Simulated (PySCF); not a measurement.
**Frequency calculation of ZnNH2Cl**

System: ZnNH2Cl, SMILES [NH2][Zn][Cl].
Method: HF/jorge-DZP-DKH, RHF, sfX2C (PySCF 2.14.0).

The geometry was optimised with HF/jorge-DZP-DKH symmetrised.

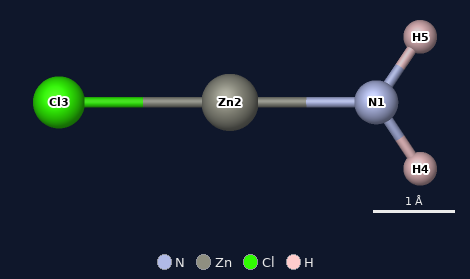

Figure 1. The structure as given in the input (ball-and-stick view, seen on its broad side; atoms are numbered from 1 in the order of the input). Sticks mark near contacts.

Input file (input.py):
```python
# [NH2][Zn][Cl]
import numpy
from pyscf import gto, scf, symm
from pyscf.hessian import thermo

molecule = gto.M(
    atom='mol.xyz',
    basis='jorge-dzp-dkh',
    max_memory=1860,
    verbose=3,
)

calc0 = scf.RHF(molecule)
calc0 = calc0.sfx2c1e()
calc0.max_cycle = 100
calc0.kernel()

e_tot = calc0.e_tot
print(f'total energy: {e_tot:.8f} hartree')
hess = calc0.Hessian().kernel()
modes = thermo.harmonic_analysis(molecule, hess)
print('frequencies (1/cm)', numpy.round(modes['freq_wavenumber'], 1))
symm.geom.TOLERANCE = 1e-3  # for the symmetry number
th = thermo.thermo(calc0, modes['freq_au'], 200, 101325)
thermo.dump_thermo(molecule, th)
```

File mol.xyz:
```
5
ClH2NZn
N     -1.416153     1.517140    -0.728399
Zn    -0.262827     0.254555    -0.120800
Cl     1.154574    -1.169298     0.558014
H     -1.971148     1.384479    -1.557540
H     -1.904271     2.142285    -0.108676
```

Launched with:
```bash
OMP_NUM_THREADS=1 python input.py
```

Log:
```
converged SCF energy = -2310.71703843186
total energy: -2310.71703843 hartree
frequencies (1/cm) [ 124.   132.2  264.4  410.1  717.4  731.5 1662.5 3756.4 3847.1]
temperature 200.0000 [K]
pressure 101325.00 [Pa]
Rotational constants [GHz] 348.40191 2.53360 2.51783
Symmetry number 1
Zero-point energy (ZPE) 0.02653 [Eh]   69656.343 [J/mol]
                           tot       elec      trans        rot        vib
Entropy [J/mol/K]       274.027      0.000    159.823     89.145     25.058
Cv [J/mol/K]             53.361      0.000     12.472     12.472     28.417
Cp [J/mol/K]             61.675      0.000     20.786     12.472     28.417
Internal energy [J/mol]                      2494.338   2494.338  72602.898
Internal energy [Eh]   -2310.68749  -2310.71704
Enthalpy [J/mol]                             4157.230   2494.338  72602.898
Enthalpy [Eh]          -2310.68685
Gibbs free energy [J/mol]                  -27807.374 -15334.709  67591.237
Gibbs free energy [Eh] -2310.70773
```

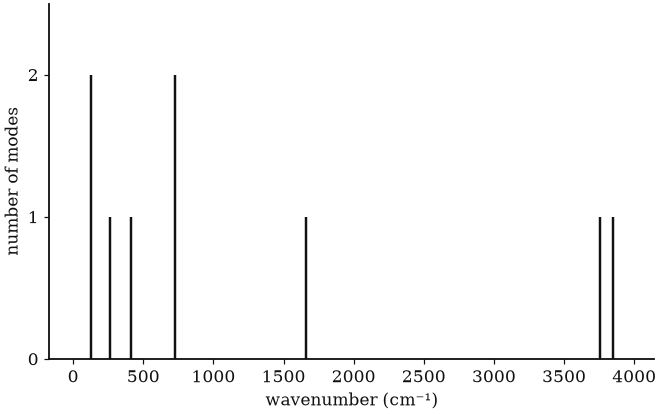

Figure 2. Harmonic vibrational wavenumbers from the force constants; neighbouring modes closer than 17 cm⁻¹ are counted in one stick. 9 modes from 124 to 3847 cm⁻¹, none imaginary.

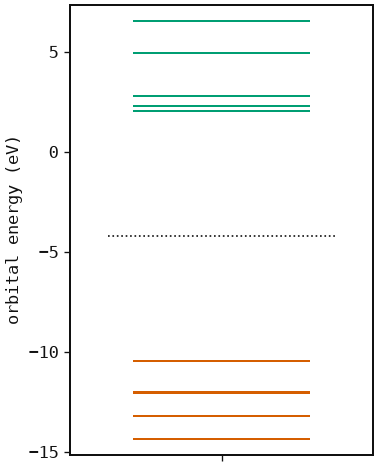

Figure 3. Orbital energies near the frontier; the dotted line parts filled from empty levels, and levels within 0.02 eV of each other stand side by side. Highest filled −10.45 eV, lowest empty 2.05 eV, 12.50 eV apart.

Summary:

- outcome: converged
- total energy: −2310.717038 hartree
- basis functions: 92
- HOMO: −10.45 eV
- LUMO: 2.05 eV
- zero-point energy: 0.026531 hartree
- dipole moment: 2.70 D
- wavenumbers, lowest and highest: 124 and 3847 cm⁻¹
- hardware: 1 thread of Arm Neoverse V1, 24 GiB of memory available, shared host
- wall time: 81 s
- peak memory: 0.31 GiB
